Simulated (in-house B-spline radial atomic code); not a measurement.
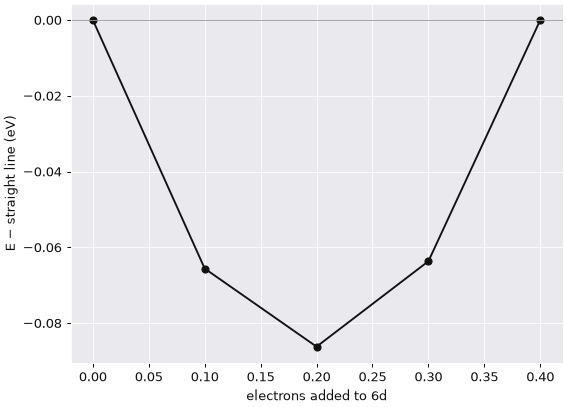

The calculation used an in-house B-spline radial code at this level: scalar-relativistic (spin-free one-electron X2C) PBE0, spin-polarised, spherical fractional occupations, Fermi nucleus, basis-set limit. The occupation of the 6d shell is varied from Ac ([Rn] 6d1 7s2 (high spin)) to Ac with charge -0.4 ([Rn] 6d1.4 7s2 (6d: 1.4 up, 0 down)), with spherical fractional occupations. The plot shows the total energy less the straight line between the end points.

Describe the curve.

Answer. The curve is convex (below the straight line), with the largest deviation among the points computed, −0.09 eV, at 0.2. Convexity is the mark of the delocalisation error, which puts fractional charges too low; for p, d and f shells the spherical spreading of the fraction adds to it. One end point is itself fractional, so the deviation from the line between whole numbers would be larger. Exact exchange at spherical fractional occupations leaves self-interaction in partly filled shells, which adds to the curvature.

Time and hardware: 5 timed runs behind this needed 0.39 to 0.87 s of wall time each (median 0.39 s), on one thread (processor not recorded).
